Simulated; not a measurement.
# CaSiBH (built on the sites of a database entry of CaAlSiH): phonon inputs changed

Which inputs matter for the phonons of CaSiBH (built on the sites of a database entry of CaAlSiH), and which break the run?

Program: an electronic-structure code. Level of theory: DFT PBEsol, scalar-relativistic, plane waves, PAW. Results are calculated unless marked as measured.

The structure was built from a prototype and need not be the compound's stable phase.

## 1. Starting point

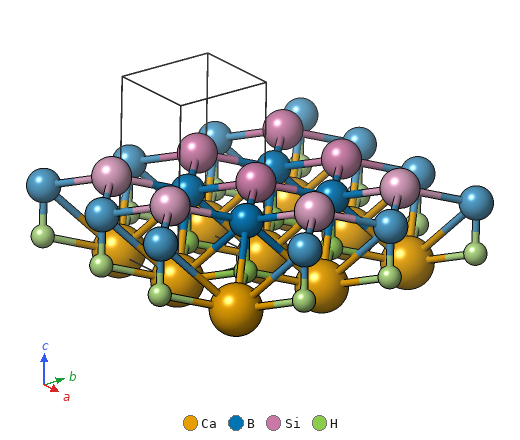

The starting structure, seen slightly off an axis (calcium orange, boron blue, silicon pink, hydrogen green). 2×2×1 cells are drawn. Some periodic images of atoms are drawn too.

Coordinates:

```cif
data_structure
_symmetry_space_group_name_H-M 'P3m1'
_symmetry_Int_Tables_number 156
_cell_length_a 3.5893
_cell_length_b 3.5893
_cell_length_c 4.4985
_cell_angle_alpha 90.000
_cell_angle_beta 90.000
_cell_angle_gamma 120.000
_cell_volume 50.19
loop_
_atom_site_label
_atom_site_type_symbol
_atom_site_symmetry_multiplicity
_atom_site_Wyckoff_symbol
_atom_site_fract_x
_atom_site_fract_y
_atom_site_fract_z
_atom_site_occupancy
Ca1 Ca 1 a 0.00000 0.00000 0.01766 1
B1 B 1 c 0.66667 0.33333 0.41935 1
Si1 Si 1 b 0.33333 0.66667 0.53573 1
H1 H 1 c 0.66667 0.33333 0.13397 1
```

## 2. Modes at Γ

The cell comes from relaxations at this level that are not shown. The zone centre comes first: it holds the modes that light can see, as far as symmetry allows. No field response is asked.

Contents of input.yaml:

```yaml
crystal:
  lattice:
    - [3.5893421526, 0.0, 0.0]
    - [-1.7946710763, 3.108461487, 0.0]
    - [0.0, 0.0, 4.498455722]
  atoms:
    - { symbol: Ca, position: [0.0, 0.0, 1.0176578133] }
    - { symbol: B, position: [0.6666666667, 0.3333333333, 0.4193465857] }
    - { symbol: Si, position: [0.3333333333, 0.6666666667, 0.5357300161] }
    - { symbol: H, position: [0.6666666667, 0.3333333333, 0.1339655848] }
kpoints:
  mp_grid: { grid: [12, 12, 8] }
hamiltonian:
  xc: pbesol
scf:
  occupations: { method: gaussian, width: 0.01 }
output:
  eigenvalues: true
phonons:
  method: dfpt
```

Command:

```bash
> dft run input.yaml --threads 4 --pin off --max-ram 7168MiB --backend cpu --events-out ev --progress --plain --runs-dir out
```

Numbers of over 12 decimals in the logs are rounded to 6 here.

Log:

```text
Engine: dft, aarch64-unknown-linux-gnu
Pseudopotentials: kind: paw
Pseudopotential: Ca, paw, valence charge 10, recommended cutoff 420 eV (normal), Ca.paw
Pseudopotential: B, paw, valence charge 3, recommended cutoff 420 eV (normal), B.paw
Pseudopotential: Si, paw, valence charge 4, recommended cutoff 420 eV (normal), Si.paw
Pseudopotential: H, paw, valence charge 1, recommended cutoff 420 eV (normal), H.paw
Functional definition: PBEsol
  exchange = pbesol_x
  correlation = pbesol_c
Crystal: 4 atoms, lattice volume = 50.191 Å³
Basis set: ecut = 420 eV, 981 PW (Γ), exchange–correlation on 48×48×64 points (8 copies of the dense FFT grid, shifted against one another)
Bands: 13, of which v1, the nominal top of the filled ones, is band 9 counted from 1 (8 counted from 0)
Symmetry: 6 space group operations
k-points: 320 of 1152 (irreducible under 2 space group operations, time reversal used)
Non-local potential: Ca, projectors of the file, l = 0: 3, l = 1: 2, l = 2: 2
Non-local potential: B, projectors of the file, l = 0: 2, l = 1: 2, l = 2: 1
Non-local potential: Si, projectors of the file, l = 0: 2, l = 1: 2, l = 2: 2
Non-local potential: H, projectors of the file, l = 0: 2, l = 1: 1
PAW form: soft (Blöchl's): semilocal exchange-correlation on the pseudo side does not see the compensation charge
PAW frozen core: Ca, regenerated for the run's functional, and the local potential with it (the file was generated under x = pbe(κ = 0.804, μ = 0.219515), c = pbe(β = 0.066725))
PAW frozen core: B, regenerated for the run's functional, and the local potential with it (the file was generated under x = pbe(κ = 0.804, μ = 0.219515), c = pbe(β = 0.066725))
PAW frozen core: Si, regenerated for the run's functional, and the local potential with it (the file was generated under x = pbe(κ = 0.804, μ = 0.219515), c = pbe(β = 0.066725))
PAW one-centre angular grid: Ca, 110 points (default); XC on 64 Gauss nodes
PAW one-centre angular grid: B, 110 points (default); XC on 64 Gauss nodes
PAW one-centre angular grid: Si, 110 points (default); XC on 64 Gauss nodes
PAW one-centre angular grid: H, 110 points (default); XC on 64 Gauss nodes
Initial density: superposition of atomic densities (neutral atoms: chi_scale 0, normalization atom), corrected by the library's trained network
Initial wavefunctions: pseudopotential atomic-orbital guess
Functional: x = pbesol(κ = 0.804, μ = 0.123457), c = pbesol(β = 0.046)
SCF iter   1: F=—  HF=-2584.969291 eV  |F-HF|=—  |Δ(HF+E_count)|=         —  Δρ=5.85e-3  dr2=2.42e-2  ethr=1.77e-3  ⟨swp⟩=7.3  Hψ=30635  notcnv=0
preconditioner: auto → none  [insulator: Δε(μ)=0.173 eV  Ē_g=8.201 eV  σ=0.010 eV  W_gap=1.00  n_scr=8 (ndim 8)  ℏωp=16.6 eV  f_vac=0.000  D(μ)=0.00/eV (n_scr^D=0)  ε∞_Penn≈5.1]
SCF iter   2: F=—  HF=-2584.963073 eV  |F-HF|=—  |Δ(HF+E_count)|=   6.22e-3  Δρ=2.14e-3  dr2=3.40e-3  ethr=1.34e-4  ⟨swp⟩=2.5  Hψ=9573  notcnv=0
SCF iter   3: F=—  HF=-2584.962292 eV  |F-HF|=—  |Δ(HF+E_count)|=   7.81e-4  Δρ=9.73e-4  dr2=3.88e-4  ethr=1.89e-5  ⟨swp⟩=2.2  Hψ=6819  notcnv=0
SCF iter   4: F=—  HF=-2584.962262 eV  |F-HF|=—  |Δ(HF+E_count)|=   3.01e-5  Δρ=4.43e-4  dr2=8.90e-5  ethr=2.16e-6  ⟨swp⟩=2.9  Hψ=7073  notcnv=0
SCF iter   5: F=—  HF=-2584.962250 eV  |F-HF|=—  |Δ(HF+E_count)|=   1.22e-5  Δρ=1.16e-4  dr2=5.50e-6  ethr=4.95e-7  ⟨swp⟩=2.8  Hψ=6633  notcnv=0
SCF iter   6: F=—  HF=-2584.962250 eV  |F-HF|=—  |Δ(HF+E_count)|=   4.16e-7  Δρ=2.64e-5  dr2=4.99e-7  ethr=3.06e-8  ⟨swp⟩=3.0  Hψ=6663  notcnv=0
SCF iter   7: F=—  HF=-2584.962250 eV  |F-HF|=—  |Δ(HF+E_count)|=   5.24e-7  Δρ=5.76e-6  dr2=8.69e-9  ethr=2.77e-9  ⟨swp⟩=2.0  Hψ=5663  notcnv=0
SCF iter   8: F=—  HF=-2584.962250 eV  |F-HF|=—  |Δ(HF+E_count)|=   4.50e-9  Δρ=1.27e-6  dr2=3.20e-10  ethr=4.83e-11  ⟨swp⟩=2.6  Hψ=6332  notcnv=0
SCF iter   9: F=-2584.962250 eV  HF=-2584.962250 eV  |F-HF|=3.64e-12  |Δ(HF+E_count)|=  2.56e-10  Δρ=1.17e-7  dr2=8.60e-12  ethr=1.00e-12  ⟨swp⟩=4.0  Hψ=19883  notcnv=0
SCF 1 converged in 9 iterations: F = -2584.962250 eV  dr2 = 8.60e-12
  greatest PAW one-centre occupation: 0.995 electrons in one spin orbital (limit 2), on the Ca atom at site 0 (counted from 0), in its partial waves of l = 0
DFPT response loops at Γ: preconditioner auto → Resta (q_TF=auto, 2.300 Å⁻¹)  ε∞=18.3 (no band partly filled); β = 1.00, the filter's whole step (`scf.mixing.beta` (0.50) is not read by the response loops at its default; to damp them type it under 1.00, their step now; it binds the ground state too); Broyden in place of MSR1
SCF converged after 9 iterations
Free energy (F): -2584.962250 eV
Harris-Foulkes:  -2584.962250 eV  (|F-HF|=3.64e-12)
Internal energy: -2584.962250 eV  (E = F + TS)
E sigma→0 (E₀):  -2584.962250 eV
Fermi energy:    9.059023 eV
--- Per-component energies (eV) ---
  E_band       = -101.406443
  E_kinetic    = 383.071993
  E_local      = -753.446833  (includes V_loc(G=0)·N_el)
  E_nonlocal   = 103.439311
  E_hartree    = 252.616722
  E_xc         = -232.904340
  E_vxc        = -268.966959  (∫ρ·V_xc dr)
  E_paw        = -1411.790019  (= ΣΔE_a)
  E_vpaw       = -70.736105  (= ΣTr[D̂ρ^β])
  E_aug_tail   = -0.001312  (compensation charges beyond the density's cutoff)
  E_ewald      = -926.112838
  E_core_change = 0.165066  (= ΣΔE_core)
  E_smearing   = -0.000000  (= −TS)
  E_closure    = 0.000000  (closes the sum)
  Σ components = -2584.962250   (vs F -2584.962250, Δ=0.00e0)
--- Band table (eV; the first three rows and the last of 320) ---
  k-point 0: bands = [... 5 lower, 2.6659, 6.8067, 7.6695, 7.6695, 10.9589, 12.3983, 12.3983, 13.1144]
  k-point 1: bands = [... 5 lower, 2.3880, 7.1325, 7.7155, 7.7155, 11.0081, 12.0162, 12.0162, 12.8182]
  k-point 2: bands = [... 5 lower, 1.7888, 7.8350, 7.8350, 7.8684, 11.1333, 11.4854, 11.4854, 12.3528]
  k-point 319: bands = [... 5 lower, 1.6798, 3.8632, 4.9438, 6.9855, 11.7330, 12.5570, 12.8244, 13.5260]
--- Phonons (Γ-DFPT): 8 representative perturbations + reference, on 320 of 1152 k-points (Σ response iterations 24) ---
  k mesh reduced under 2 symmetry operations, with k and −k counted as one. Each operation leaves every solved perturbation unchanged. A smaller set is not used because it would not reduce the number of displacements times k-points to solve
  ASR residual: 3.880e-5 → 0.000e0 eV/Å²; symmetrization residual: 3.367e-7 eV/Å²
  ASR residual per site (eV/Å²): 1.90e-5 9.87e-6 3.88e-5 2.12e-5
  Γ frequencies (cm⁻¹): 0.00 0.00 0.00 240.88 240.88 247.77 444.02 602.78 602.78 1139.16 1139.16 1885.94
  non-analytic LO–TO correction: not included (Born effective charges unavailable; polar crystals: no LO–TO splitting at Γ)
```

The job ended after 30 s (4 threads of Arm Neoverse V2, shared host; peak memory 0.92 GiB).

Numbers from this step:

- gap on the k-mesh: 0.1793 eV
- volume per atom: 12.55 Å³
- sum-rule residual before enforcement: 3.88e-5 eV/Å²
- point group: 3m
- highest optical mode at the zone centre (no LO-TO term): 1886 cm⁻¹
- lowest optical zone-centre mode: 240.9 cm⁻¹

Without the LO-TO term. Patterns of degenerate modes are one choice out of their space. Modes at Γ, with each element's share of the kinetic energy:

| mode | frequency (cm⁻¹) | symmetry | Ca % | B % | Si % | H % |
| --- | --- | --- | --- | --- | --- | --- |
| 1 | 0.0 | acoustic | 50 | 14 | 35 | 1 |
| 2 | 0.0 | acoustic | 50 | 14 | 35 | 1 |
| 3 | 0.0 | acoustic | 50 | 14 | 35 | 1 |
| 4 | 240.9 | E | 49 | 11 | 40 | 0 |
| 5 | 240.9 | E | 49 | 11 | 40 | 0 |
| 6 | 247.8 | A1 | 49 | 23 | 26 | 2 |
| 7 | 444.0 | A1 | 1 | 57 | 39 | 4 |
| 8 | 602.8 | E | 0 | 75 | 25 | 0 |
| 9 | 602.8 | E | 0 | 75 | 25 | 0 |
| 10 | 1139.2 | E | 1 | 0 | 0 | 99 |
| 11 | 1139.2 | E | 1 | 0 | 0 | 99 |
| 12 | 1885.9 | A1 | 0 | 7 | 0 | 93 |

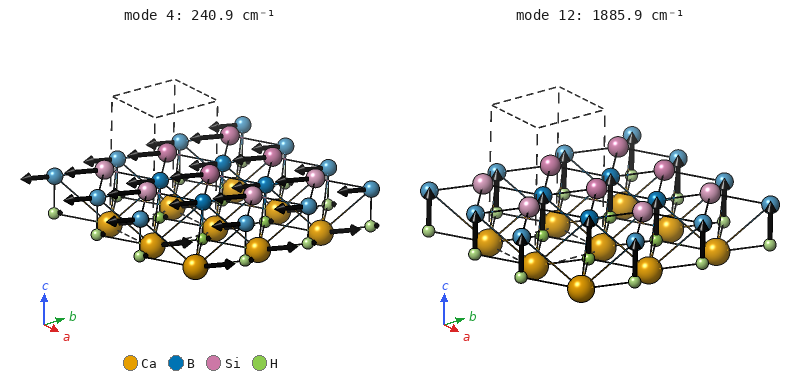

Displacement patterns of modes 4 and 12 at Γ; arrows are exaggerated. 2×2×1 cells are drawn. Some periodic images of atoms are drawn too.

Before it was imposed, the acoustic sum rule was missed by 3.9e-5 eV/Å². Small misses are needed for a sound result but don't prove that mesh and cutoff are converged. The lowest optical mode is real, 241 cm⁻¹.

## 3. Phonons on a q mesh

Stability and thermal properties need the whole zone. Linear response on a 3×3×2 q mesh gives force constants as far as a supercell of that size would.

input.yaml: that of step 2 with these lines changed.

```diff
@@ -20 +20,9 @@
   method: dfpt
+  qmesh: [3, 3, 2]
+  temperatures: { t_max: 1000, t_step: 50 }
+  qpath:
+    path:
+      - [[0.0, 0.0, 0.0], [0.5, 0.0, 0.0], [0.33333333, 0.33333333, 0.0], [0.0, 0.0, 0.0], [0.0, 0.0, 0.5], [0.5, 0.0, 0.5], [0.33333333, 0.33333333, 0.5], [0.0, 0.0, 0.5]]
+      - [[0.5, 0.0, 0.5], [0.5, 0.0, 0.0]]
+      - [[0.33333333, 0.33333333, 0.5], [0.33333333, 0.33333333, 0.0]]
+    npoints: 10
```

Log:

```text
Warning: phonons: the dynamical matrix that this run interpolates holds no multipole term above the dipole-dipole one, and a site of this crystal is no centre of inversion, so its interpolated transverse optical and acoustic branches and sound speeds can stay off near Gamma, and the density of states and the thermodynamics with them. What a run solves at a wave vector of phonons.qpoints, Gamma apart, where the deck admits one, is free of this, and under fd what a larger phonons.supercell samples
[...]
Crystal: 4 atoms, lattice volume = 50.191 Å³
Basis set: ecut = 420 eV, 981 PW (Γ), exchange–correlation on 48×48×64 points (8 copies of the dense FFT grid, shifted against one another)
Bands: 13, of which v1, the nominal top of the filled ones, is band 9 counted from 1 (8 counted from 0)
Symmetry: 6 space group operations
k-points: 131 of 1152 (time reversal used)
[...]
SCF iter   1: F=—  HF=-2584.969293 eV  |F-HF|=—  |Δ(HF+E_count)|=         —  Δρ=5.85e-3  dr2=2.42e-2  ethr=1.77e-3  ⟨swp⟩=7.3  Hψ=12508  notcnv=0
[...]
SCF iter   9: F=-2584.962250 eV  HF=-2584.962250 eV  |F-HF|=3.64e-12  |Δ(HF+E_count)|=  2.52e-10  Δρ=1.15e-7  dr2=7.97e-12  ethr=1.00e-12  ⟨swp⟩=4.0  Hψ=8139  notcnv=0
SCF 1 converged in 9 iterations: F = -2584.962250 eV  dr2 = 7.97e-12
[...]
iter 1 solved again at ethr=2.43e-6 eV; its pass at ethr=3.10e-3 eV (dr2=4.38e-4 eV) is discarded
SCF iter   1: F=—  HF=-2584.962249 eV  |F-HF|=—  |Δ(HF+E_count)|=         —  Δρ=1.07e-6  dr2=5.44e-10  ethr=2.43e-6  ⟨swp⟩=2.9  Hψ=16865  notcnv=0
eigensolver tolerance schedule: the retry pair's looser diagonalisation over-reported the residual by 804690.29 of it (diagonalisation noise at an unbounded share of the residual, at the tolerance the schedule requests for it); recorded, not acted on — ethr = c·dr2/N_el stays at c = 1.0e-1
[...]
SCF iter   2: F=—  HF=-2584.962250 eV  |F-HF|=—  |Δ(HF+E_count)|=   1.14e-6  Δρ=7.52e-7  dr2=4.50e-10  ethr=3.02e-12  ⟨swp⟩=3.9  Hψ=4302  notcnv=0
[...]
SCF iter   5: F=-2584.962250 eV  HF=-2584.962250 eV  |F-HF|=3.64e-12  |Δ(HF+E_count)|=  7.28e-12  Δρ=1.09e-7  dr2=4.84e-12  ethr=1.00e-12  ⟨swp⟩=1.5  Hψ=4018  notcnv=0
SCF 2 converged in 5 iterations: F = -2584.962250 eV  dr2 = 4.84e-12
k-points: 320 of 1152 (irreducible under 2 space group operations, time reversal used)
[...]
SCF iter   5: F=-2584.962250 eV  HF=-2584.962250 eV  |F-HF|=5.14e-11  |Δ(HF+E_count)|=  2.00e-11  Δρ=3.50e-7  dr2=7.65e-11  ethr=1.00e-12  ⟨swp⟩=4.1  Hψ=18011  notcnv=0
SCF 3 converged in 5 iterations: F = -2584.962250 eV  dr2 = 7.65e-11
NSCF: frozen V_eff on 270 k-points
[...]
── the response to a field inside a basis, on 12×12×8 k-points: an SCF that follows is theirs, and a resumed run solves both again ──
Bands: 10, of which v1, the nominal top of the filled ones, is band 9 counted from 1 (8 counted from 0)
k-points: 312 of 1152 (irreducible under 2 space group operations, time reversal used)
[...]
Eigensolver: Dense (312 Hₖ)
SCF iter   1: F=—  HF=-2584.960979 eV  |F-HF|=—  |Δ(HF+E_count)|=         —  Δρ=1.35e-4  dr2=1.71e-6  ethr=1.00e-1
[...]
SCF iter   3: F=-2584.960981 eV  HF=-2584.960981 eV  |F-HF|=6.27e-8  |Δ(HF+E_count)|=   6.74e-7  Δρ=1.08e-5  dr2=8.51e-8  ethr=2.09e-9
SCF 1 converged in 3 iterations: F = -2584.960981 eV  dr2 = 8.51e-8
[...]
DFPT response loops at q = (0, 0, 0) (fractional): preconditioner auto → Resta (q_TF=auto, 2.300 Å⁻¹)  ε∞=18.3 (no band partly filled); β = 1.00, the filter's whole step (`scf.mixing.beta` (0.50) is not read by the response loops at its default; to damp them type it under 1.00, their step now; it binds the ground state too); Broyden in place of MSR1
[...]
SCF converged after 9 iterations
Free energy (F): -2584.962250 eV
[...]
Internal energy: -2584.962250 eV  (E = F + TS)
E sigma→0 (E₀):  -2584.962250 eV
Fermi energy:    9.059023 eV
[...]
--- Band table (eV; the first three rows and the last of 131) ---
  k-point 0: bands = [... 5 lower, 2.6659, 6.8067, 7.6695, 7.6695, 10.9589, 12.3983, 12.3983, 13.1144]
  k-point 1: bands = [... 5 lower, 2.3880, 7.1325, 7.7155, 7.7155, 11.0081, 12.0162, 12.0162, 12.8182]
  k-point 2: bands = [... 5 lower, 1.7888, 7.8350, 7.8350, 7.8684, 11.1333, 11.4854, 11.4854, 12.3528]
  k-point 130: bands = [... 5 lower, 1.2291, 3.8654, 4.3986, 7.0111, 11.2266, 12.7919, 13.6632, 13.8464]
--- Phonons (Γ-DFPT): 8 representative perturbations + reference (Σ response iterations 24) ---
  ASR residual: 3.890e-5 → 0.000e0 eV/Å²; symmetrization residual: 2.594e-7 eV/Å²
  ASR residual per site (eV/Å²): 1.72e-5 8.71e-6 3.89e-5 1.89e-5
[...]
Unit cell's response to a homogeneous field: 3 representative field directions (Σ response iterations 12)
  ε∞ (high-frequency dielectric tensor):
       12.911428     0.000000    -0.000000
        0.000000    12.911428    -0.000000
       -0.000000    -0.000000    13.482676
  ε⁰ (static dielectric tensor): not given — the deck does not say what the cell's rigid motions are, and on a molecule in a box or a wire the rigid rotations would enter the sum over the modes at Γ. For a crystal or a slab, whose only rigid motions are the translations, set phonons.rigid_motions: translations.
  Born effective charges Z* (e; rows j = field, columns β = displacement):
    site 0:
         1.96233    0.00000   -0.00000
         0.00000    1.96233    0.00000
        -0.00000    0.00000    2.63570
    site 1:
        -0.80607    0.00000    0.00000
        -0.00000   -0.80607   -0.00000
         0.00000   -0.00000    0.60432
    site 2:
        -0.29870   -0.00000    0.00000
        -0.00000   -0.29870   -0.00000
         0.00000    0.00000   -1.57687
    site 3:
        -0.85755   -0.00000    0.00000
        -0.00000   -0.85755    0.00000
         0.00000    0.00000   -1.66315
  Z* charge neutrality: 1.019e-3 e pre-enforcement
  solved inside a basis spanned on the 12×12×8 k-mesh, on 12×12×8 k-points, its susceptibility summed on 16×16×12: ε∞ is read to err by 3.9e-2, Z* by 1.2e-2 e; Z* is corrected for what the basis lacks
  optical modes at Γ without the LO–TO term, one row a degenerate level:
      ω (cm⁻¹)  modes    IR ((D/Å)²/amu)
        240.88      2             4.7219
        247.77      1             8.1704
        444.02      1             0.0587
        602.78      2             2.3367
       1139.16      2            33.9576
       1885.94      1            61.9010
  optical modes at Γ + LO–TO along q̂ = [1.0000, 0.0000, 0.0000]:
      ω (cm⁻¹)  modes    IR ((D/Å)²/amu)
        240.88      1             2.3609
        247.77      1             8.1704
        255.66      1             2.1070
        444.02      1             0.0587
        602.78      1             1.1684
        605.85      1             1.0903
       1139.16      1            16.9788
       1163.66      1            17.3108
       1885.94      1            61.9010
  optical modes at Γ + LO–TO along q̂ = [0.0000, 1.0000, 0.0000]:
      ω (cm⁻¹)  modes    IR ((D/Å)²/amu)
        240.88      1             2.3609
        247.77      1             8.1704
        255.66      1             2.1070
        444.02      1             0.0587
        602.78      1             1.1684
        605.85      1             1.0903
       1139.16      1            16.9788
       1163.66      1            17.3108
       1885.94      1            61.9010
  optical modes at Γ + LO–TO along q̂ = [0.0000, 0.0000, 1.0000]:
      ω (cm⁻¹)  modes    IR ((D/Å)²/amu)
        240.88      2             4.7219
        292.80      1             7.2958
        444.26      1             0.0778
        602.78      2             2.3367
       1139.16      2            33.9576
       1937.33      1            62.7566
--- Phonons (arbitrary-q DFPT): 6 irreducible q on the 3×3×2 mesh ---
  q = [0.0000, 0.0000, 0.0000] (star 1, of the zone-centre solve; hermiticity 3.52e-8, symmetrization 2.16e-14): -0.00 0.00 0.00 240.88 240.88 247.77 444.02 602.78 602.78 1139.16 1139.16 1885.94
  q = [0.0000, 0.0000, -0.5000] (star 1, 8 solved perturbations in 1804 linear systems a pass and spin channel, the states on 320 of 1152 k-point pairs; hermiticity 7.27e-6, symmetrization 3.96e-7): 140.83 140.83 199.97 200.95 200.95 244.76 455.86 602.05 602.05 1149.63 1149.63 1950.61
  q = [0.0000, 0.3333, 0.0000] (star 6, 12 solved perturbations on 624 of 1152 k-point pairs; hermiticity 6.04e-8, symmetrization 4.51e-8): 148.88 159.62 214.12 256.40 271.00 308.65 438.51 561.98 596.63 1141.43 1168.47 1897.64
[...]
sum rule: each row above includes the acoustic sum rule's correction from the zone centre's row sums; it moved no ω² by more than (2.26 cm⁻¹)²
  mesh force constants: q→R imaginary residual 0.00e0; ASR residual 3.890e-5 → 0.000e0 eV/Å²; symmetrization residual 1.421e-14 eV/Å²
  interpolated dispersion: 94 rows × 12 modes
  density of states and harmonic sums: on the 21×21×14 q-mesh, interpolated from the force constants of a 3×3×2 supercell (with the dipole–dipole term)
  largest difference from the sums on the solved wave vectors: F 3.19e-2 eV, S 4.63e-5 and C_V 1.42e-5 eV/K
  zero-point energy: 0.442253 eV/cell   skipped modes (ω ≤ 0): 3   left out of the sums: 4.05e-5 of the cell's modes: C_V's classical limit lies that fraction below 3 k_B per atom; for a crystal, a wire or a layer, F and S can be off by more, and a phonons.interpolated_qmesh denser along its periods is the remedy for the sampling
```

Wall time 4.6 min (4 threads); peak memory 1.6 GiB.

This step gave:

* sum-rule residual before enforcement: 3.89e-5 eV/Å²
* lowest frequency on the path: 0 cm⁻¹
* highest frequency on the path or at a solved wavevector: 1951 cm⁻¹
* lowest mode on the q mesh (acoustic modes at Γ apart): 128.3 cm⁻¹

Frequencies (cm⁻¹) solved at each irreducible wavevector; negative means imaginary. Frequencies by wavevector, by row:

```
q in reciprocal lattice units  star  mode 1  mode 2  mode 3  mode 4  mode 10  mode 11  mode 12
                        0 0 0     1       0       0       0   240.9     1139     1139     1886
                     0 0 -0.5     1   140.8   140.8     200   200.9     1150     1150     1951
                   0 0.3333 0     6   148.9   159.6   214.1   256.4     1141     1168     1898
                0 0.3333 -0.5     6   128.3   154.4   193.9   258.3     1140     1155     1896
              0.3333 0.3333 0     2   160.1   192.6   195.9   301.7     1129     1168     1901
           0.3333 0.3333 -0.5     2     146   198.1   237.4   259.8     1123     1192     1863
```

Symmetry leaves 6 wavevectors to solve. The lowest mode among them, the acoustic zeros apart, lies at q = (0, 0.333, -0.5) and is real, 128 cm⁻¹.

[end of part 1 of 2]

[Logs are printed without paths, hosts, clocks, repeated set-up lines and the standing remarks that a program may print on its own settings, such as how far it seeks lower states.]

[Hosts, paths, dates, database ids (printed as entryN), source tags and the programs' standing remarks are cut or masked in the printed files.]
